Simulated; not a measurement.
A series of calculations on C2H6FS

## 1. Relaxation

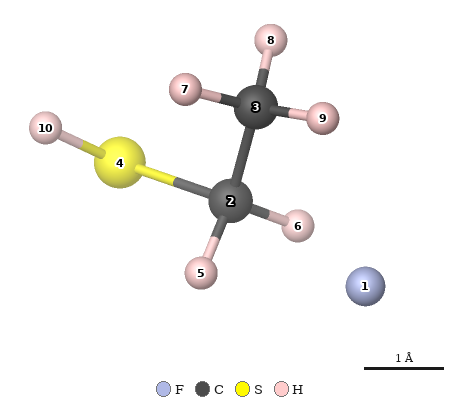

This is the input geometry for a relaxation of C2H6FS (charge −1) (started from a transition state, displaced along its imaginary mode). A ball-and-stick model, seen at a tilt.

Theory: RKS PBE0-D4/def2-TZVPD.

Input
```yaml
crystal:
  periodic: [false, false, false]
  atoms:
    - {symbol: F, position_ang: [-1.093038, -2.217806, -0.116488]}
    - {symbol: C, position_ang: [-0.173712, -0.149437, 0.555656]}
    - {symbol: C, position_ang: [-0.059527, 0.114212, -0.937687]}
    - {symbol: S, position_ang: [0.470795, 1.392501, 1.540878]}
    - {symbol: H, position_ang: [0.425717, -1.027522, 0.928154]}
    - {symbol: H, position_ang: [-1.232178, -0.275095, 0.918644]}
    - {symbol: H, position_ang: [1.001716, 0.229528, -1.175779]}
    - {symbol: H, position_ang: [-0.551517, 1.070988, -1.124158]}
    - {symbol: H, position_ang: [-0.486443, -0.660278, -1.583474]}
    - {symbol: H, position_ang: [1.698188, 1.523010, 0.994154]}
basis:
  gaussian: {orbitals: def2-TZVPD}
total_charge: -1
hamiltonian: {xc: pbe0, dispersion: d4}
relax: {f_tol: 0.005, max_steps: 200}
```

Command:
```bash
dft run in.yaml --threads 4 --pin off --events-out ev --progress --plain --max-ram 9574MiB
```

Question: Predict the outcome.

Answer: The atom that moves furthest after the best rigid fit is F1 (1.13 Å). Largest moves by element: F 1.13 Å, H 0.55 Å, C 0.27 Å, S 0.18 Å. Near-neighbour distances that change, for instance: C2–S4 1.940 → 1.834 Å, C2–H5 1.127 → 1.091 Å, C3–H9 1.095 → 1.130 Å, C2–C3 1.521 → 1.505 Å. Among the angles between lasting bonds that change: C2–C3–H9 115.3° → 106.5°, C3–C2–S4 109.6° → 116.1°, C2–C3–H8 106.6° → 111.0°. Over 13 geometry steps the energy falls by 8.86 kcal/mol. The largest force component goes from 1.2 to 0.0031 eV/Å.

Step by step:

| step | E − E(0), kcal/mol | largest force component, eV/Å |
| --- | --- | --- |
| 0 | 0.00 | 1.2323 |
| 1 | -5.77 | 0.6870 |
| 2 | -7.53 | 0.5997 |
| 3 | -7.91 | 0.1509 |
| 4 | -8.20 | 0.1426 |
| 5 | -8.44 | 0.1950 |
| 6 | -8.63 | 0.2013 |
| 7 | -8.75 | 0.1432 |
| 8 | -8.82 | 0.1099 |
| 9 | -8.85 | 0.0515 |
| 10 | -8.85 | 0.0345 |
| 11 | -8.85 | 0.0131 |
| 12 | -8.86 | 0.0079 |
| 13 | -8.86 | 0.0031 |

The structure at the end:

```xyz
10

F    -1.2457   -2.4626   -1.2064
C    -0.0876    0.0406    0.7315
C    -0.0765    0.0478   -0.7737
S     0.5635    1.5473    1.5507
H     0.4568   -0.8206    1.1203
H    -1.1108   -0.0397    1.1068
H     0.9499    0.1261   -1.1526
H    -0.6474    0.8958   -1.1657
H    -0.5350   -0.9305   -1.1031
H     1.7327    1.5958    0.8920
```

After the run, drawn alike:

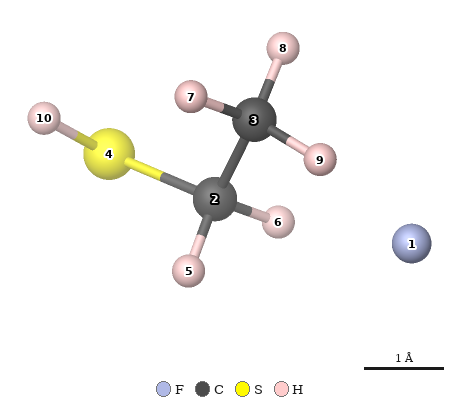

## 2. Relaxation

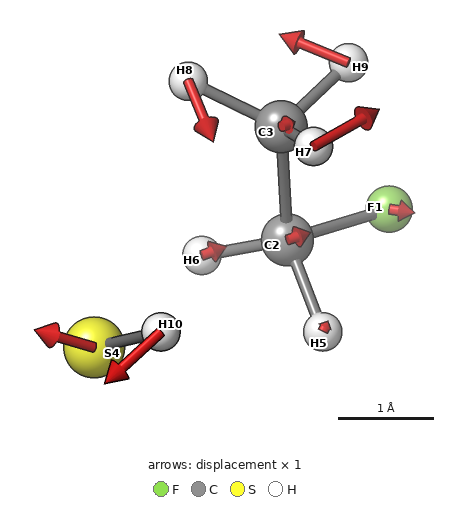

A relaxation of C2H6FS (charge −1) (started from a transition state, displaced along its imaginary mode). The starting structure is drawn; red arrows show the displacements, at their true length. The two geometries are superimposed by the best rigid fit.

Style: ball-and-stick. Shown from a free direction.

Method: RKS PBE0-D4/def2-TZVPD.

Input
```yaml
crystal:
  periodic: [false, false, false]
  atoms:
    - {symbol: F, position_ang: [-0.991385, -1.992492, -0.067284]}
    - {symbol: C, position_ang: [-0.405185, -0.657288, 0.335410]}
    - {symbol: C, position_ang: [-0.077744, 0.072517, -0.958487]}
    - {symbol: S, position_ang: [0.558225, 1.588492, 1.670555]}
    - {symbol: H, position_ang: [0.468324, -0.964320, 0.975356]}
    - {symbol: H, position_ang: [-1.230816, -0.215144, 0.955322]}
    - {symbol: H, position_ang: [0.989484, 0.212085, -1.141747]}
    - {symbol: H, position_ang: [-0.557042, 1.045523, -1.077065]}
    - {symbol: H, position_ang: [-0.477945, -0.633707, -1.688699]}
    - {symbol: H, position_ang: [1.724086, 1.544434, 0.996537]}
basis:
  gaussian: {orbitals: def2-TZVPD}
total_charge: -1
hamiltonian: {xc: pbe0, dispersion: d4}
relax: {f_tol: 0.005, max_steps: 200}
```

Run as
```bash
dft run in.yaml --threads 4 --pin off --events-out ev --progress --plain --max-ram 9574MiB
```

**Describe the change and its energy.**

After 26 accepted moves (30 points after the start) the energy has fallen by 14.1 kcal/mol. The largest force component goes from 1.1 to 0.00051 eV/Å. The line search rejected the trial steps at points 11, 15, 21, 29 of the run, counted from 0. The forces were under the threshold at step 27 (counted from 0), but the run went on from there. H7 moves most after the best rigid fit: 0.96 Å. Largest moves by element: H 0.96 Å, S 0.76 Å, C 0.29 Å, F 0.29 Å. Near-neighbour distances that change, for instance: C2–S4 2.785 → 3.692 Å, F1–C2 1.513 → 1.411 Å, C2–H5 1.126 → 1.091 Å, C2–H6 1.123 → 1.091 Å. Among the angles between lasting bonds that change: C2–C3–H9 100.3° → 111.1°, C2–C3–H8 115.2° → 106.7°, F1–C2–H6 102.1° → 107.5°. Among other motions, groups turn about C2–C3 by about 55°. The run took 2.2 min on 4 threads of AMD EPYC 7R43 64-Core (shared host).

## 3. Reaction

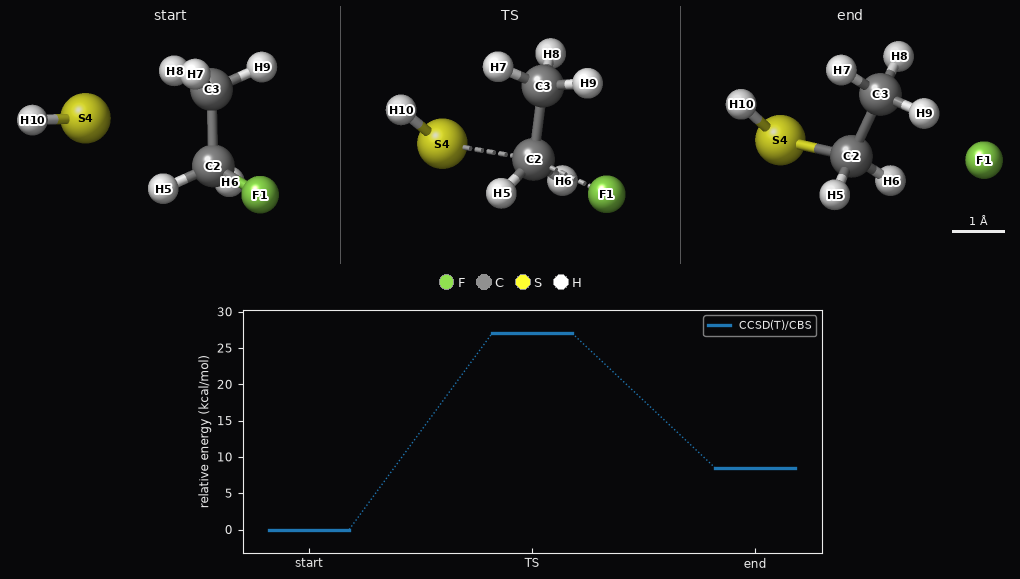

A reaction step of C2H6FS (charge −1), with its energy diagram. A ball-and-stick model, seen at a tilt. Dashed sticks mark bonds that form or break.

Stationary points at PBE0-D4/def2-TZVPD, single-point energies with CCSD(T)/CBS (def2-TZVPPD where no basis is named). The energies are electronic, without zero-point or thermal terms, and both ends are the minima reached downhill from the saddle, with any fragments still in contact. CCSD(T)/CBS stands for a frozen-core estimate: MP2 correlation extrapolated from def2-TZVPPD and def2-QZVPPD, CCSD(T) minus MP2 from the smaller set.

> What happens, and what does it cost?

Counted by bonded pieces, the start holds C₂H₅F + SH and the end holds C₂H₆S + F. From the start over the saddle to the end, a bond forms: C2–S4 (3.69 → 2.36 → 1.83 Å). A bond breaks: F1–C2 (1.41 → 1.94 → 3.37 Å). The saddle has one imaginary mode, 491i cm⁻¹. With CCSD(T)/CBS the barrier is 27.0 kcal/mol from the start and 18.5 kcal/mol from the end, and the end lies 8.5 kcal/mol above the start.
